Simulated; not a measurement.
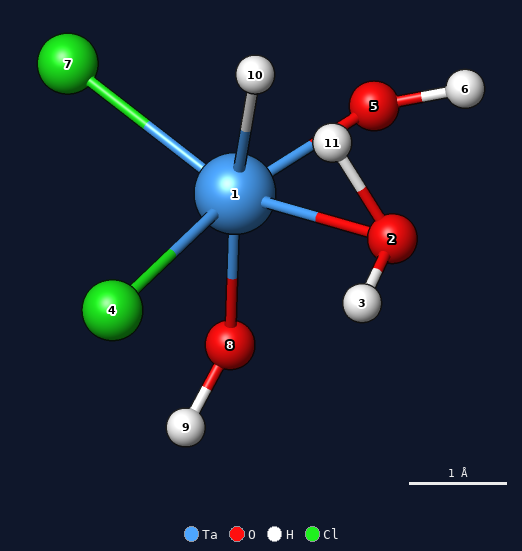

**Figure 1.** The structure as given in the input (ball-and-stick view, seen at a tilt; atoms are numbered from 1 in the order of the input). Sticks mark near contacts.

# Molecular dynamics of TaH5Cl2O3 (part 1 of 4)

- system: TaH5Cl2O3
- method: RKS revPBE/def2-SVP

It belongs to a series of runs on one base structure; here: dynamics from the highest image of the converged band. Figures and captions count atoms from 1; the log counts them from 0 in places.

Input file
```yaml
crystal:
  periodic: [false, false, false]
  atoms:
    - { symbol: Ta, position_ang: [-0.282402, 0.172823, 0.159079] }
    - { symbol: O, position_ang: [1.872042, -0.302101, 0.020262] }
    - { symbol: H, position_ang: [2.19771, -0.587584, 0.899742] }
    - { symbol: Cl, position_ang: [0.234412, 0.041636, 2.516561] }
    - { symbol: O, position_ang: [-0.033212, 0.25349, -1.717175] }
    - { symbol: H, position_ang: [0.683162, 0.160636, -2.369125] }
    - { symbol: Cl, position_ang: [-2.054275, 1.670774, 0.328558] }
    - { symbol: O, position_ang: [-1.074116, -1.563764, 0.293952] }
    - { symbol: H, position_ang: [-1.289746, -2.165138, 1.02947] }
    - { symbol: H, position_ang: [0.958954, 1.700998, 0.303595] }
    - { symbol: H, position_ang: [1.66257, 0.883731, 0.179082] }
basis:
  gaussian: { orbitals: def2-SVP }
hamiltonian:
  xc: revpbe
md:
  timestep: 0.5
  n_steps: 200
  ensemble: nve
  temperature: 300.0
  initial_velocities: maxwell_boltzmann
  seed: 10836
```

Hardware: 4 threads of Arm Neoverse V2, 24 GiB of memory available, shared host.

Launch command:
```bash
dft run input.yaml --threads 4 --pin off --max-ram 5120MiB --backend cpu --events-out ev --progress --plain --runs-dir out
```

Log
```
Engine: dft, aarch64-unknown-linux-gnu
Functional definition: revPBE
  parameter kappa = 1.245
  parameter beta = 0.06672455060314922
  exchange = pbe_x(kappa = kappa, mu = beta*pi^2/3)
  correlation = pbe_c(beta = beta)
1413 factors; their error is unknown
mean field evaluation 1: about -32792.5360 eV, gradient 9.2e1 eV
mean field evaluation 2: about -32522.1000 eV, gradient 3.4e2 eV
mean field evaluation 4: about -32803.7112 eV, gradient 4.3e1 eV
mean field evaluation 8: about -32807.9590 eV, gradient 7.8e-1 eV
mean field evaluation 16: about -32807.8892 eV, gradient 4.5e-3 eV
mean field -32807.88923371 eV, -1205.6676913528 hartree, gradient 3.1e-5 eV, S^2 0.000000; 0 other end points of the search recorded, 0 dependent functions left out
the calculation of the forces begins
reference -32807.88931559 eV, -1205.6676943619 hartree; 38, 38 occupied and 97, 97 virtual orbitals, 1413 factors
md step     0: t =     0.00 fs  T =   300.0 K  F+E_penalty+E_count = -32807.88923371 eV  E_kin = 0.349002 eV  conserved = -32807.54023171 eV  (33 SCF iters)
these checks for a lower state are left out or cut short: starts, cluster_reference, orbital_swaps, neighbouring_geometries, increment
1413 factors; their error is unknown
mean field -32807.87550704 eV, -1205.6671869070 hartree, gradient 1.0e-5 eV, S^2 0.000000; 0 other end points of the search recorded, 0 dependent functions left out
the calculation of the forces begins
reference -32807.87558887 eV, -1205.6671899142 hartree; 38, 38 occupied and 97, 97 virtual orbitals, 1413 factors
md step     1: t =     0.50 fs  T =   288.7 K  F+E_penalty+E_count = -32807.87550704 eV  E_kin = 0.335851 eV  conserved = -32807.53965572 eV  (34 SCF iters)
[... from here on the SCF iterations and repeated set-up lines of each step are left out, up to the last step ...]
md step     2: t =     1.00 fs  T =   260.3 K  F+E_penalty+E_count = -32807.84149113 eV  E_kin = 0.302790 eV  conserved = -32807.53870128 eV  (34 SCF iters)
md step     3: t =     1.50 fs  T =   226.7 K  F+E_penalty+E_count = -32807.80150561 eV  E_kin = 0.263720 eV  conserved = -32807.53778540 eV  (34 SCF iters)
md step     4: t =     2.00 fs  T =   199.8 K  F+E_penalty+E_count = -32807.76967948 eV  E_kin = 0.232469 eV  conserved = -32807.53721049 eV  (35 SCF iters)
md step     5: t =     2.50 fs  T =   187.3 K  F+E_penalty+E_count = -32807.75503963 eV  E_kin = 0.217924 eV  conserved = -32807.53711593 eV  (35 SCF iters)
md step     6: t =     3.00 fs  T =   190.6 K  F+E_penalty+E_count = -32807.75917514 eV  E_kin = 0.221705 eV  conserved = -32807.53747005 eV  (35 SCF iters)
md step     7: t =     3.50 fs  T =   205.0 K  F+E_penalty+E_count = -32807.77660853 eV  E_kin = 0.238482 eV  conserved = -32807.53812640 eV  (35 SCF iters)
md step     8: t =     4.00 fs  T =   221.9 K  F+E_penalty+E_count = -32807.79708240 eV  E_kin = 0.258189 eV  conserved = -32807.53889309 eV  (35 SCF iters)
md step     9: t =     4.50 fs  T =   231.4 K  F+E_penalty+E_count = -32807.80875322 eV  E_kin = 0.269211 eV  conserved = -32807.53954257 eV  (35 SCF iters)
md step    10: t =     5.00 fs  T =   225.4 K  F+E_penalty+E_count = -32807.80204608 eV  E_kin = 0.262271 eV  conserved = -32807.53977547 eV  (36 SCF iters)
md step    11: t =     5.50 fs  T =   202.1 K  F+E_penalty+E_count = -32807.77438366 eV  E_kin = 0.235089 eV  conserved = -32807.53929427 eV  (34 SCF iters)
md step    12: t =     6.00 fs  T =   168.7 K  F+E_penalty+E_count = -32807.73436394 eV  E_kin = 0.196258 eV  conserved = -32807.53810595 eV  (35 SCF iters)
md step    13: t =     6.50 fs  T =   141.0 K  F+E_penalty+E_count = -32807.70087235 eV  E_kin = 0.164029 eV  conserved = -32807.53684342 eV  (35 SCF iters)
md step    14: t =     7.00 fs  T =   134.7 K  F+E_penalty+E_count = -32807.69314253 eV  E_kin = 0.156668 eV  conserved = -32807.53647486 eV  (35 SCF iters)
md step    15: t =     7.50 fs  T =   154.1 K  F+E_penalty+E_count = -32807.71664735 eV  E_kin = 0.179292 eV  conserved = -32807.53735540 eV  (35 SCF iters)
md step    16: t =     8.00 fs  T =   188.5 K  F+E_penalty+E_count = -32807.75808076 eV  E_kin = 0.219277 eV  conserved = -32807.53880398 eV  (35 SCF iters)
md step    17: t =     8.50 fs  T =   219.4 K  F+E_penalty+E_count = -32807.79513031 eV  E_kin = 0.255288 eV  conserved = -32807.53984263 eV  (36 SCF iters)
md step    18: t =     9.00 fs  T =   232.9 K  F+E_penalty+E_count = -32807.81099940 eV  E_kin = 0.270974 eV  conserved = -32807.54002538 eV  (33 SCF iters)
md step    19: t =     9.50 fs  T =   225.4 K  F+E_penalty+E_count = -32807.80174768 eV  E_kin = 0.262256 eV  conserved = -32807.53949143 eV  (33 SCF iters)
md step    20: t =    10.00 fs  T =   203.1 K  F+E_penalty+E_count = -32807.77483808 eV  E_kin = 0.236228 eV  conserved = -32807.53861031 eV  (34 SCF iters)
md step    21: t =    10.50 fs  T =   177.0 K  F+E_penalty+E_count = -32807.74363392 eV  E_kin = 0.205892 eV  conserved = -32807.53774240 eV  (34 SCF iters)
md step    22: t =    11.00 fs  T =   158.5 K  F+E_penalty+E_count = -32807.72161193 eV  E_kin = 0.184440 eV  conserved = -32807.53717213 eV  (34 SCF iters)
md step    23: t =    11.50 fs  T =   155.3 K  F+E_penalty+E_count = -32807.71771239 eV  E_kin = 0.180643 eV  conserved = -32807.53706903 eV  (34 SCF iters)
md step    24: t =    12.00 fs  T =   168.6 K  F+E_penalty+E_count = -32807.73358400 eV  E_kin = 0.196139 eV  conserved = -32807.53744477 eV  (34 SCF iters)
md step    25: t =    12.50 fs  T =   193.6 K  F+E_penalty+E_count = -32807.76335666 eV  E_kin = 0.225193 eV  conserved = -32807.53816366 eV  (34 SCF iters)
md step    26: t =    13.00 fs  T =   220.8 K  F+E_penalty+E_count = -32807.79580824 eV  E_kin = 0.256808 eV  conserved = -32807.53900023 eV  (34 SCF iters)
md step    27: t =    13.50 fs  T =   239.3 K  F+E_penalty+E_count = -32807.81807537 eV  E_kin = 0.278398 eV  conserved = -32807.53967701 eV  (34 SCF iters)
md step    28: t =    14.00 fs  T =   241.0 K  F+E_penalty+E_count = -32807.82026065 eV  E_kin = 0.280396 eV  conserved = -32807.53986470 eV  (33 SCF iters)
md step    29: t =    14.50 fs  T =   224.6 K  F+E_penalty+E_count = -32807.80060876 eV  E_kin = 0.261330 eV  conserved = -32807.53927833 eV  (33 SCF iters)
md step    30: t =    15.00 fs  T =   199.0 K  F+E_penalty+E_count = -32807.76945136 eV  E_kin = 0.231463 eV  conserved = -32807.53798802 eV  (33 SCF iters)
md step    31: t =    15.50 fs  T =   181.1 K  F+E_penalty+E_count = -32807.74736179 eV  E_kin = 0.210666 eV  conserved = -32807.53669613 eV  (32 SCF iters)
md step    32: t =    16.00 fs  T =   187.3 K  F+E_penalty+E_count = -32807.75421491 eV  E_kin = 0.217849 eV  conserved = -32807.53636595 eV  (33 SCF iters)
md step    33: t =    16.50 fs  T =   221.7 K  F+E_penalty+E_count = -32807.79514092 eV  E_kin = 0.257872 eV  conserved = -32807.53726882 eV  (34 SCF iters)
md step    34: t =    17.00 fs  T =   273.3 K  F+E_penalty+E_count = -32807.85664712 eV  E_kin = 0.317975 eV  conserved = -32807.53867226 eV  (34 SCF iters)
md step    35: t =    17.50 fs  T =   324.5 K  F+E_penalty+E_count = -32807.91711766 eV  E_kin = 0.377478 eV  conserved = -32807.53963936 eV  (34 SCF iters)
md step    36: t =    18.00 fs  T =   361.9 K  F+E_penalty+E_count = -32807.96079548 eV  E_kin = 0.421001 eV  conserved = -32807.53979434 eV  (35 SCF iters)
md step    37: t =    18.50 fs  T =   382.4 K  F+E_penalty+E_count = -32807.98413348 eV  E_kin = 0.444832 eV  conserved = -32807.53930195 eV  (35 SCF iters)
md step    38: t =    19.00 fs  T =   391.5 K  F+E_penalty+E_count = -32807.99393918 eV  E_kin = 0.455432 eV  conserved = -32807.53850762 eV  (35 SCF iters)
md step    39: t =    19.50 fs  T =   399.3 K  F+E_penalty+E_count = -32808.00220345 eV  E_kin = 0.464473 eV  conserved = -32807.53773077 eV  (35 SCF iters)
md step    40: t =    20.00 fs  T =   415.8 K  F+E_penalty+E_count = -32808.02093652 eV  E_kin = 0.483709 eV  conserved = -32807.53722710 eV  (35 SCF iters)
md step    41: t =    20.50 fs  T =   447.7 K  F+E_penalty+E_count = -32808.05795980 eV  E_kin = 0.520796 eV  conserved = -32807.53716395 eV  (34 SCF iters)
md step    42: t =    21.00 fs  T =   495.7 K  F+E_penalty+E_count = -32808.11420078 eV  E_kin = 0.576632 eV  conserved = -32807.53756879 eV  (34 SCF iters)
md step    43: t =    21.50 fs  T =   554.4 K  F+E_penalty+E_count = -32808.18325544 eV  E_kin = 0.644937 eV  conserved = -32807.53831845 eV  (32 SCF iters)
md step    44: t =    22.00 fs  T =   613.9 K  F+E_penalty+E_count = -32808.25336788 eV  E_kin = 0.714180 eV  conserved = -32807.53918809 eV  (32 SCF iters)
md step    45: t =    22.50 fs  T =   662.9 K  F+E_penalty+E_count = -32808.31111718 eV  E_kin = 0.771224 eV  conserved = -32807.53989350 eV  (31 SCF iters)
md step    46: t =    23.00 fs  T =   692.8 K  F+E_penalty+E_count = -32808.34610807 eV  E_kin = 0.806008 eV  conserved = -32807.54010049 eV  (32 SCF iters)
md step    47: t =    23.50 fs  T =   702.0 K  F+E_penalty+E_count = -32808.35618268 eV  E_kin = 0.816647 eV  conserved = -32807.53953588 eV  (33 SCF iters)
md step    48: t =    24.00 fs  T =   698.7 K  F+E_penalty+E_count = -32808.35116301 eV  E_kin = 0.812863 eV  conserved = -32807.53829961 eV  (33 SCF iters)
md step    49: t =    24.50 fs  T =   699.2 K  F+E_penalty+E_count = -32808.35057170 eV  E_kin = 0.813462 eV  conserved = -32807.53710954 eV  (34 SCF iters)
md step    50: t =    25.00 fs  T =   718.3 K  F+E_penalty+E_count = -32808.37254188 eV  E_kin = 0.835665 eV  conserved = -32807.53687676 eV  (34 SCF iters)
md step    51: t =    25.50 fs  T =   758.8 K  F+E_penalty+E_count = -32808.42057696 eV  E_kin = 0.882794 eV  conserved = -32807.53778296 eV  (34 SCF iters)
md step    52: t =    26.00 fs  T =   809.6 K  F+E_penalty+E_count = -32808.48094038 eV  E_kin = 0.941860 eV  conserved = -32807.53908022 eV  (34 SCF iters)
md step    53: t =    26.50 fs  T =   854.0 K  F+E_penalty+E_count = -32808.53337242 eV  E_kin = 0.993455 eV  conserved = -32807.53991773 eV  (34 SCF iters)
md step    54: t =    27.00 fs  T =   880.1 K  F+E_penalty+E_count = -32808.56388885 eV  E_kin = 1.023885 eV  conserved = -32807.54000343 eV  (32 SCF iters)
md step    55: t =    27.50 fs  T =   885.7 K  F+E_penalty+E_count = -32808.56992852 eV  E_kin = 1.030423 eV  conserved = -32807.53950557 eV  (33 SCF iters)
md step    56: t =    28.00 fs  T =   876.5 K  F+E_penalty+E_count = -32808.55842245 eV  E_kin = 1.019712 eV  conserved = -32807.53871065 eV  (32 SCF iters)
md step    57: t =    28.50 fs  T =   862.7 K  F+E_penalty+E_count = -32808.54144888 eV  E_kin = 1.003562 eV  conserved = -32807.53788677 eV  (33 SCF iters)
md step    58: t =    29.00 fs  T =   854.9 K  F+E_penalty+E_count = -32808.53181026 eV  E_kin = 0.994521 eV  conserved = -32807.53728897 eV  (32 SCF iters)
md step    59: t =    29.50 fs  T =   861.1 K  F+E_penalty+E_count = -32808.53883698 eV  E_kin = 1.001712 eV  conserved = -32807.53712482 eV  (33 SCF iters)
md step    60: t =    30.00 fs  T =   883.3 K  F+E_penalty+E_count = -32808.56507512 eV  E_kin = 1.027607 eV  conserved = -32807.53746814 eV  (34 SCF iters)
md step    61: t =    30.50 fs  T =   917.1 K  F+E_penalty+E_count = -32808.60514982 eV  E_kin = 1.066935 eV  conserved = -32807.53821499 eV  (33 SCF iters)
md step    62: t =    31.00 fs  T =   952.7 K  F+E_penalty+E_count = -32808.64741773 eV  E_kin = 1.108288 eV  conserved = -32807.53912924 eV  (33 SCF iters)
md step    63: t =    31.50 fs  T =   978.2 K  F+E_penalty+E_count = -32808.67781398 eV  E_kin = 1.137923 eV  conserved = -32807.53989097 eV  (32 SCF iters)
md step    64: t =    32.00 fs  T =   984.2 K  F+E_penalty+E_count = -32808.68508197 eV  E_kin = 1.144958 eV  conserved = -32807.54012427 eV  (33 SCF iters)
md step    65: t =    32.50 fs  T =   968.9 K  F+E_penalty+E_count = -32808.66664276 eV  E_kin = 1.127116 eV  conserved = -32807.53952648 eV  (32 SCF iters)
md step    66: t =    33.00 fs  T =   940.9 K  F+E_penalty+E_count = -32808.63278817 eV  E_kin = 1.094586 eV  conserved = -32807.53820201 eV  (33 SCF iters)
md step    67: t =    33.50 fs  T =   917.6 K  F+E_penalty+E_count = -32808.60433466 eV  E_kin = 1.067424 eV  conserved = -32807.53691039 eV  (33 SCF iters)
md step    68: t =    34.00 fs  T =   914.9 K  F+E_penalty+E_count = -32808.60090735 eV  E_kin = 1.064286 eV  conserved = -32807.53662178 eV  (32 SCF iters)
md step    69: t =    34.50 fs  T =   936.3 K  F+E_penalty+E_count = -32808.62679542 eV  E_kin = 1.089226 eV  conserved = -32807.53756930 eV  (33 SCF iters)
md step    70: t =    35.00 fs  T =   970.1 K  F+E_penalty+E_count = -32808.66760435 eV  E_kin = 1.128600 eV  conserved = -32807.53900468 eV  (33 SCF iters)
md step    71: t =    35.50 fs  T =   998.0 K  F+E_penalty+E_count = -32808.70103660 eV  E_kin = 1.161039 eV  conserved = -32807.53999723 eV  (34 SCF iters)
md step    72: t =    36.00 fs  T =  1006.4 K  F+E_penalty+E_count = -32808.71089683 eV  E_kin = 1.170753 eV  conserved = -32807.54014431 eV  (34 SCF iters)
md step    73: t =    36.50 fs  T =   992.2 K  F+E_penalty+E_count = -32808.69384721 eV  E_kin = 1.154278 eV  conserved = -32807.53956959 eV  (33 SCF iters)
md step    74: t =    37.00 fs  T =   962.3 K  F+E_penalty+E_count = -32808.65811158 eV  E_kin = 1.119493 eV  conserved = -32807.53861832 eV  (33 SCF iters)
md step    75: t =    37.50 fs  T =   928.9 K  F+E_penalty+E_count = -32808.61825888 eV  E_kin = 1.080594 eV  conserved = -32807.53766517 eV  (33 SCF iters)
md step    76: t =    38.00 fs  T =   904.4 K  F+E_penalty+E_count = -32808.58916243 eV  E_kin = 1.052120 eV  conserved = -32807.53704293 eV  (33 SCF iters)
md step    77: t =    38.50 fs  T =   897.1 K  F+E_penalty+E_count = -32808.58059954 eV  E_kin = 1.043633 eV  conserved = -32807.53696637 eV  (33 SCF iters)
md step    78: t =    39.00 fs  T =   908.0 K  F+E_penalty+E_count = -32808.59380836 eV  E_kin = 1.056357 eV  conserved = -32807.53745162 eV  (33 SCF iters)
md step    79: t =    39.50 fs  T =   930.8 K  F+E_penalty+E_count = -32808.62120921 eV  E_kin = 1.082895 eV  conserved = -32807.53831447 eV  (33 SCF iters)
md step    80: t =    40.00 fs  T =   954.2 K  F+E_penalty+E_count = -32808.64931569 eV  E_kin = 1.110062 eV  conserved = -32807.53925379 eV  (34 SCF iters)
md step    81: t =    40.50 fs  T =   965.9 K  F+E_penalty+E_count = -32808.66360805 eV  E_kin = 1.123678 eV  conserved = -32807.53993054 eV  (33 SCF iters)
md step    82: t =    41.00 fs  T =   957.6 K  F+E_penalty+E_count = -32808.65407115 eV  E_kin = 1.114061 eV  conserved = -32807.54001027 eV  (33 SCF iters)
md step    83: t =    41.50 fs  T =   929.3 K  F+E_penalty+E_count = -32808.62041723 eV  E_kin = 1.081136 eV  conserved = -32807.53928160 eV  (33 SCF iters)
md step    84: t =    42.00 fs  T =   891.4 K  F+E_penalty+E_count = -32808.57489480 eV  E_kin = 1.036960 eV  conserved = -32807.53793454 eV  (33 SCF iters)
md step    85: t =    42.50 fs  T =   861.3 K  F+E_penalty+E_count = -32808.53869435 eV  E_kin = 1.001959 eV  conserved = -32807.53673535 eV  (33 SCF iters)
md step    86: t =    43.00 fs  T =   854.0 K  F+E_penalty+E_count = -32808.53012160 eV  E_kin = 0.993538 eV  conserved = -32807.53658354 eV  (33 SCF iters)
md step    87: t =    43.50 fs  T =   871.5 K  F+E_penalty+E_count = -32808.55149696 eV  E_kin = 1.013873 eV  conserved = -32807.53762444 eV  (33 SCF iters)
md step    88: t =    44.00 fs  T =   900.9 K  F+E_penalty+E_count = -32808.58713730 eV  E_kin = 1.048083 eV  conserved = -32807.53905427 eV  (33 SCF iters)
md step    89: t =    44.50 fs  T =   924.1 K  F+E_penalty+E_count = -32808.61497669 eV  E_kin = 1.075035 eV  conserved = -32807.53994159 eV  (34 SCF iters)
md step    90: t =    45.00 fs  T =   928.9 K  F+E_penalty+E_count = -32808.62054457 eV  E_kin = 1.080602 eV  conserved = -32807.53994262 eV  (32 SCF iters)
md step    91: t =    45.50 fs  T =   914.2 K  F+E_penalty+E_count = -32808.60280359 eV  E_kin = 1.063540 eV  conserved = -32807.53926347 eV  (32 SCF iters)
md step    92: t =    46.00 fs  T =   888.2 K  F+E_penalty+E_count = -32808.57158098 eV  E_kin = 1.033274 eV  conserved = -32807.53830734 eV  (32 SCF iters)
md step    93: t =    46.50 fs  T =   863.0 K  F+E_penalty+E_count = -32808.54144961 eV  E_kin = 1.003992 eV  conserved = -32807.53745773 eV  (32 SCF iters)
md step    94: t =    47.00 fs  T =   849.8 K  F+E_penalty+E_count = -32808.52556994 eV  E_kin = 0.988568 eV  conserved = -32807.53700201 eV  (32 SCF iters)
md step    95: t =    47.50 fs  T =   854.4 K  F+E_penalty+E_count = -32808.53103639 eV  E_kin = 0.993970 eV  conserved = -32807.53706661 eV  (32 SCF iters)
md step    96: t =    48.00 fs  T =   876.1 K  F+E_penalty+E_count = -32808.55682854 eV  E_kin = 1.019253 eV  conserved = -32807.53757579 eV  (32 SCF iters)
md step    97: t =    48.50 fs  T =   908.3 K  F+E_penalty+E_count = -32808.59492681 eV  E_kin = 1.056613 eV  conserved = -32807.53831420 eV  (33 SCF iters)
md step    98: t =    49.00 fs  T =   940.9 K  F+E_penalty+E_count = -32808.63366898 eV  E_kin = 1.094618 eV  conserved = -32807.53905069 eV  (33 SCF iters)
md step    99: t =    49.50 fs  T =   964.4 K  F+E_penalty+E_count = -32808.66153088 eV  E_kin = 1.121937 eV  conserved = -32807.53959342 eV  (34 SCF iters)
md step   100: t =    50.00 fs  T =   972.0 K  F+E_penalty+E_count = -32808.67044470 eV  E_kin = 1.130709 eV  conserved = -32807.53973617 eV  (34 SCF iters)
md step   101: t =    50.50 fs  T =   962.7 K  F+E_penalty+E_count = -32808.65916292 eV  E_kin = 1.119906 eV  conserved = -32807.53925711 eV  (34 SCF iters)
md step   102: t =    51.00 fs  T =   943.9 K  F+E_penalty+E_count = -32808.63627349 eV  E_kin = 1.098100 eV  conserved = -32807.53817372 eV  (34 SCF iters)
md step   103: t =    51.50 fs  T =   930.2 K  F+E_penalty+E_count = -32808.61914931 eV  E_kin = 1.082097 eV  conserved = -32807.53705235 eV  (33 SCF iters)
md step   104: t =    52.00 fs  T =   935.4 K  F+E_penalty+E_count = -32808.62499356 eV  E_kin = 1.088234 eV  conserved = -32807.53675958 eV  (33 SCF iters)
md step   105: t =    52.50 fs  T =   963.3 K  F+E_penalty+E_count = -32808.65822629 eV  E_kin = 1.120631 eV  conserved = -32807.53759485 eV  (34 SCF iters)
md step   106: t =    53.00 fs  T =  1003.4 K  F+E_penalty+E_count = -32808.70627146 eV  E_kin = 1.167352 eV  conserved = -32807.53891909 eV  (33 SCF iters)
```

Timing: the revPBE/def2-SVP dynamics run behind this (11 atoms in its input) took 6.1 min of wall time on 4 threads of Arm Neoverse V2. The machine was shared with other jobs. The program was a development build.
